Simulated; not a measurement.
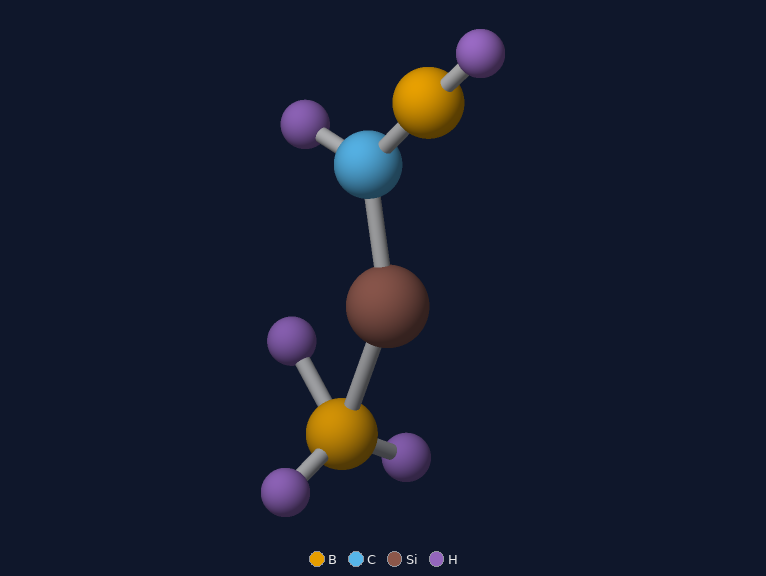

The species has charge +1 and is a spin singlet. Computed geometry: PBE0-D4/def2-TZVP optimisation. No frequency run is at hand to confirm it as a minimum. Level of theory: RKS PBE0-D4/def2-TZVPP.

Predict the main results.

The species is CH5B2Si(+).
- HOMO energy (Kohn–Sham orbital): −13.73 eV
- LUMO energy (Kohn–Sham orbital): −7.92 eV
- HOMO–LUMO gap: 5.82 eV
- dispersion correction: −12.8 kJ/mol

Run time: the PBE0-D4/def2-TZVPP run behind this (9 atoms in its input) needed 3.8 s of wall time on 2 threads of Arm Neoverse V1. The host was shared with other jobs. The program was a development build.
